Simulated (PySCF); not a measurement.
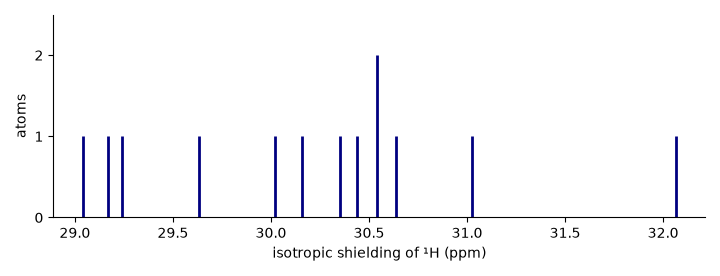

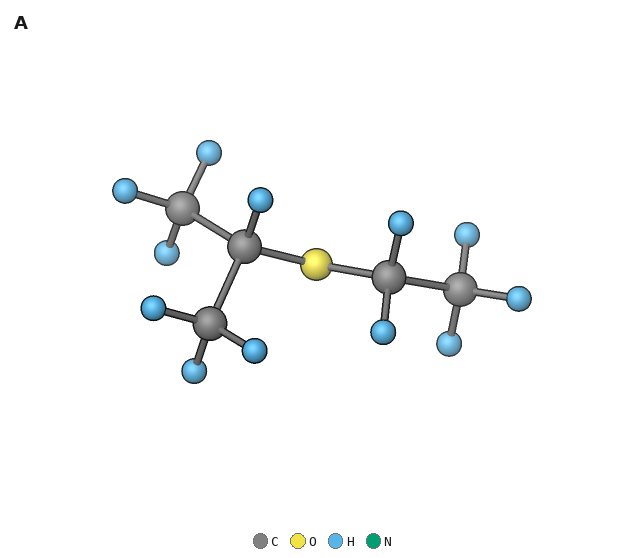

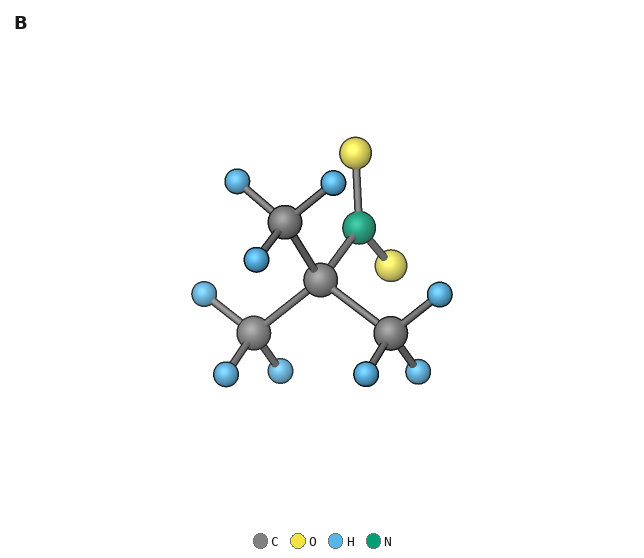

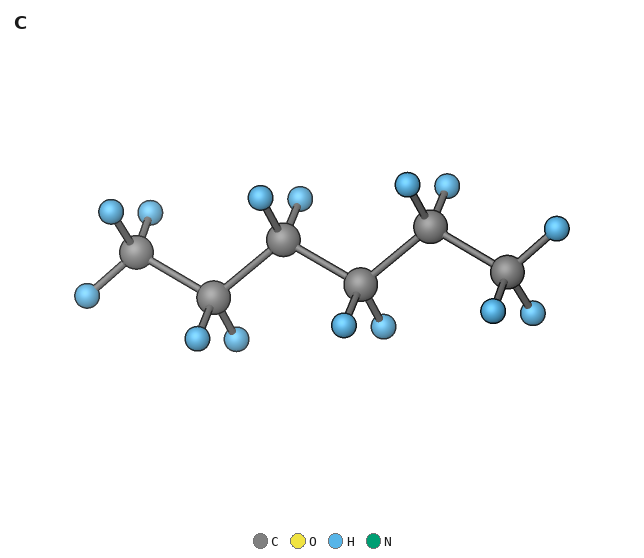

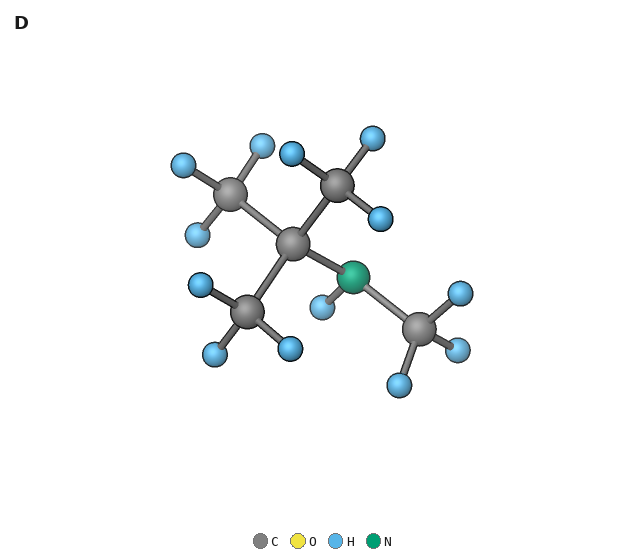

The sticks are computed shieldings of one of the molecules, for one fixed geometry (PBE0-D3(BJ)/def2-SVP) without averaging over rotations. Low shielding means a high chemical shift. Method: GIAO PBE0/def2-SVP NMR shielding, non-relativistic, gas phase (PySCF 2.14.0).

Match the spectrum to a structure.

D, `CNC(C)(C)C`. Its 13 H atoms give lines at 29.04, 29.17, 29.24, 29.63, 30.02, 30.16, 30.35, 30.44, 30.54 (2 atoms), 30.64, 31.03, 32.06 ppm.

Cost: 4 timed runs behind this (PBE0/def2-SVP NMR shielding; inputs of 16 to 20 atoms) needed 12 to 15 s of wall time each, on one thread of Arm Neoverse V1 or Arm Neoverse V2. The hosts were shared with other jobs.
